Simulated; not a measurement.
# BaO (CsCl type): how the settings move a single-point run

Aim: see which settings change the result for BaO (CsCl type), by how much, and at what cost.

Program: an electronic-structure code. Level of theory: reference: DFT, LDA, PAW with the program's default frozen-core files, scalar-relativistic. These are calculated values, not measurements.

1 further run of the same task is left out (set aside as unsound or not needed).

**1. The system as given**

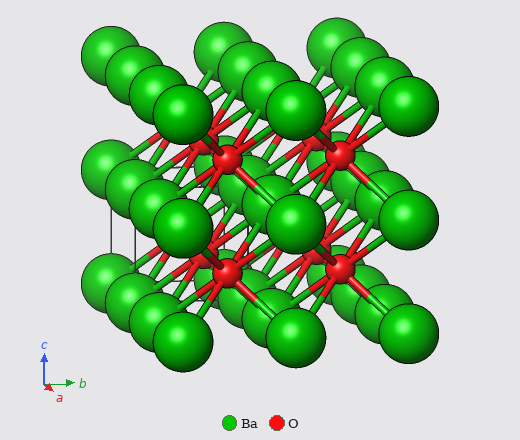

Start, viewed slightly off an axis; barium green, oxygen red. 3×2×2 cells are drawn. Atoms on the faces are drawn again on the opposite ones.

Structure file:

```
CELL_PARAMETERS angstrom
2.95530 0.00000 0.00000
0.00000 2.95530 0.00000
0.00000 0.00000 2.95530
ATOMIC_POSITIONS crystal
Ba 0.00000 0.00000 0.00000
O 0.50000 0.50000 0.50000
```

**2. The reference run**

Contents of input.yaml:

```yaml
crystal:
  lattice:
    - [2.9552959988, 0.0, 0.0]
    - [0.0, 2.9552959988, 0.0]
    - [0.0, 0.0, 2.9552959988]
  atoms:
    - { symbol: Ba, position: [0.0, 0.0, 0.0] }
    - { symbol: O, position: [0.5, 0.5, 0.5] }
kpoints:
  mp_grid: { grid: [10, 10, 10] }
scf:
  occupations: { method: fermi_dirac, width: 0.1 }
hamiltonian:
  xc: lda
  pseudopotentials: { kind: paw }
output:
  forces: true
  stress: true
  eigenvalues: true
  populations: true
```

On the command line:

```bash
$ dft run input.yaml --threads 1 --pin off --max-ram 2048MiB --backend cpu --events-out ev --progress --plain --runs-dir out
```

The main lines of its log:

```text
[...]
Basis set: ecut = 420 eV, 485 PW (Γ)
[...]
k-points: 56 of 1000
[...]
SCF iter   1: F=—  HF=-6336.166601 eV  |F-HF|=—  |Δ(HF+E_count)|=         —  Δρ=1.93e-2  dr2=1.00e-1  ethr=1.77e-3  ⟨swp⟩=7.4  Hψ=5425  notcnv=0
preconditioner: auto → none  [insulator: Δε(μ)=0.809 eV  Ē_g=17.087 eV  σ=0.100 eV  W_gap=0.96  n_scr=6 (ndim 8)  ℏωp=29.2 eV  f_vac=0.000  D(μ)=0.01/eV (n_scr^D=0)  ε∞_Penn≈3.9]
SCF iter   2: F=—  HF=-6336.157325 eV  |F-HF|=—  |Δ(HF+E_count)|=   9.28e-3  Δρ=1.78e-2  dr2=6.37e-2  ethr=6.28e-4  ⟨swp⟩=2.8  Hψ=1754  notcnv=0
[...]
SCF iter   5: F=—  HF=-6336.140802 eV  |F-HF|=—  |Δ(HF+E_count)|=   2.47e-6  Δρ=2.58e-5  dr2=1.64e-7  ethr=1.18e-7  ⟨swp⟩=1.7  Hψ=827  notcnv=0
SCF iter   6: F=-6336.140802 eV  HF=-6336.140802 eV  |F-HF|=1.11e-10  |Δ(HF+E_count)|=   7.24e-8  Δρ=3.72e-6  dr2=1.05e-9  ethr=6.25e-10  ⟨swp⟩=6.6  Hψ=4115  notcnv=0
[...]
SCF converged after 6 iterations
Free energy (F): -6336.140802 eV
[...]
E sigma→0 (E₀):  -6336.140755 eV
[...]
Fermi energy:    16.826221 eV
[...]
  P = ⅓ Tr σ = 51.2348 GPa (512.348 kbar)
[...]
```

Wall time 2.5 s (1 thread of Arm Neoverse N1, shared host); peak memory 0.28 GiB.

**3. Variant: occupations.method tetrahedron, width left out**

Edit input.yaml of step 2 so:

```diff
@@ -11,3 +11,3 @@
 scf:
-  occupations: { method: fermi_dirac, width: 0.1 }
+  occupations: { method: tetrahedron }
 hamiltonian:
```

On the command line:

```bash
$ dft run input.yaml --threads 1 --pin off --max-ram 2048MiB --backend cpu --events-out ev --progress --plain --runs-dir out
```

What it wrote, shortened:

```text
Warning: output.forces, output.stress, relax.cell or npt_langevin: where a Kohn–Sham band that disperses or a degenerate level is filled in part under the method tetrahedron, the forces or the stress that this run publishes need not agree with its energy (scf.occupations.method in the [...]
Pseudopotentials: kind: paw
Pseudopotential: Ba, paw, valence charge 10, recommended cutoff 420 eV (normal)
Pseudopotential: O, paw, valence charge 6, recommended cutoff 420 eV (normal)
Functional definition: SPW92
[...]
Crystal: 2 atoms, lattice volume = 25.811 Å³
Basis set: ecut = 420 eV, 485 PW (Γ)
Bands: 12, of which v1, the nominal top of the filled ones, is band 8 counted from 1 (7 counted from 0)
Symmetry: 48 space group operations
Space group: Pm-3m (ITA 221), of the structure as read, at distance tolerance 3.0e-5 Å
k-points: 56 of 1000
[...]
SCF iter   1: F=—  HF=-6336.166542 eV  |F-HF|=—  |Δ(HF+E_count)|=         —  Δρ=1.93e-2  dr2=1.00e-1  ethr=1.77e-3  ⟨swp⟩=8.0  Hψ=5658  notcnv=0
[...]
SCF iter   6: F=-6336.140790 eV  HF=-6336.140790 eV  |F-HF|=7.09e-11  |Δ(HF+E_count)|=   6.34e-8  Δρ=3.34e-6  dr2=8.68e-10  ethr=6.25e-10  ⟨swp⟩=5.0  Hψ=2448  notcnv=0
[...]
SCF converged after 6 iterations
Stability not checked: this state was not tested for a lower state beside it, because cold or Methfessel-Paxton smearing, or corrected tetrahedra, fill the levels in a way that the test cannot read (fill_not_monotonic; see scf.lower_state_search)
Free energy (F): -6336.140790 eV
[...]
E sigma→0 (E₀):  -6336.140790 eV
Fermi energy:    16.193662 eV
[...]
--- Forces (eV/Å), atoms counted from 1 ---
  atom   1  Ba     0.00000000     0.00000000    -0.00000000
  atom   2  O      0.00000000    -0.00000000    -0.00000000
[...]
--- Stress (GPa, compression-positive) ---
       51.236005       0.000000       0.000000
        0.000000      51.236005      -0.000000
        0.000000      -0.000000      51.236005
  P = ⅓ Tr σ = 51.2360 GPa (512.360 kbar)
--- Band table (eV; the first three rows and the last of 56) ---
  k-point 0: bands = ["-11.2822", "0.6056", "6.6430", "6.6430", "6.6430", "16.1937", "16.1937", "16.1937", "17.3164", "17.3164", "25.7747", "25.7747"]
[...]
--- Löwdin populations: 2 sites ---
  site symbol       q [e]
     0     Ba      8.1606
     1      O      7.3523
  spilling = 0.030444 (of n_electrons = 16.000000)
```

Wall time 2 s (1 thread of Arm Neoverse N1, shared host); peak memory 0.28 GiB.

Changing the smearing leaves the energy as it was (0.0 meV/atom).

**4. Changed: eigensolver.kind davidson, basis.precision f64**

Edit input.yaml of step 2 so:

```diff
@@ -12,2 +12,3 @@
   occupations: { method: fermi_dirac, width: 0.1 }
+  eigensolver: { kind: davidson }
 hamiltonian:
@@ -20 +21,3 @@
   populations: true
+basis:
+  precision: f64
```

On the command line:

```bash
$ dft run input.yaml --threads 1 --pin off --max-ram 2048MiB --backend cpu --events-out ev --progress --plain --runs-dir out
```

What it wrote, shortened:

```text
[...]
[... 4 set-up lines as earlier in the session ...]
[...]
Crystal: 2 atoms, lattice volume = 25.811 Å³
Basis set: ecut = 420 eV, 485 PW (Γ)
Bands: 12, of which v1, the nominal top of the filled ones, is band 8 counted from 1 (7 counted from 0)
[... 2 set-up lines as earlier in the session ...]
k-points: 56 of 1000
[...]
SCF iter   1: F=—  HF=-6336.166169 eV  |F-HF|=—  |Δ(HF+E_count)|=         —  Δρ=1.93e-2  dr2=1.00e-1  ethr=1.77e-3  ⟨swp⟩=12.9  Hψ=4518  notcnv=1
[...]
SCF iter   7: F=-6336.140802 eV  HF=-6336.140802 eV  |F-HF|=4.27e-8  |Δ(HF+E_count)|=   1.80e-7  Δρ=1.82e-5  dr2=5.13e-8  ethr=3.14e-9  ⟨swp⟩=3.0  Hψ=1253  notcnv=0  defer=1
[...]
SCF converged after 7 iterations
Free energy (F): -6336.140802 eV
[...]
E sigma→0 (E₀):  -6336.140755 eV
Entropy (-TS):   -0.000094 eV (-0.047 meV/atom)
Fermi energy:    16.826138 eV
[...]
--- Forces (eV/Å), atoms counted from 1 ---
  atom   1  Ba    -0.00000000    -0.00000000     0.00000000
  atom   2  O      0.00000000    -0.00000000     0.00000000
[...]
--- Stress (GPa, compression-positive) ---
       51.233712      -0.000000       0.000000
        0.000000      51.233712      -0.000000
        0.000000       0.000000      51.233712
  P = ⅓ Tr σ = 51.2337 GPa (512.337 kbar)
--- Band table (eV; the first three rows and the last of 56) ---
  k-point 0: bands = ["-11.2823", "0.6054", "6.6429", "6.6429", "6.6429", "16.1934", "16.1934", "16.1934", "17.3164", "17.3164", "25.7746", "25.7746"]
[...]
--- Löwdin populations: 2 sites ---
  site symbol       q [e]
     0     Ba      8.1606
     1      O      7.3523
  spilling = 0.030445 (of n_electrons = 16.000000)
```

Run time: 3 s. Hardware: 1 thread of Arm Neoverse N1, shared host; peak memory 0.27 GiB.

With the changed solver and arithmetic precision the energy agrees within 0.5 meV/atom. Cost: 7 SCF cycles against 6.

**5. Side by side**

| run | ending | energy change | pressure (GPa) | gap (eV) | force (eV/Å) | cycles | time |
| --- | --- | --- | --- | --- | --- | --- | --- |
| reference | converged | 0 | 51.2 | 1.12 | 0.00 | 6 | 2.5 s |
| 1: occupations.method tetrahedron, width left out | converged | 0.0 meV/atom (σ→0) | 51.2 | 1.12 | 0.00 | 6 | 2 s |
| 2: eigensolver.kind davidson, basis.precision f64 | converged | 0.0 meV/atom | 51.2 | 1.12 | 0.00 | 7 | 3 s |

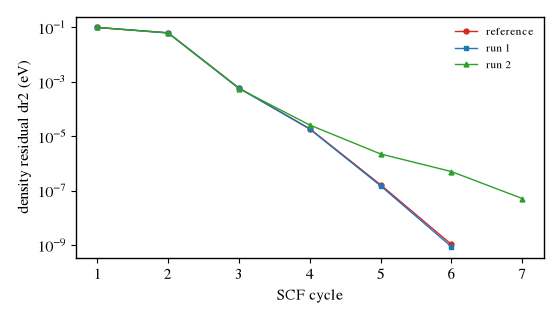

Residual by cycle in the longest SCF loop of each run; runs are numbered as in the table.

Of the converged runs whose energies compare with the reference's, none moves it noticeably. The structure is not at rest: the sound run finds 51 GPa, so these are no properties of the relaxed crystal.  The gap of the reference lacks spin-orbit coupling, though the cell holds Ba.

The gaps are Kohn-Sham values of a semilocal functional, not quasiparticle or optical gaps. Such gaps usually fall short of the measured ones.
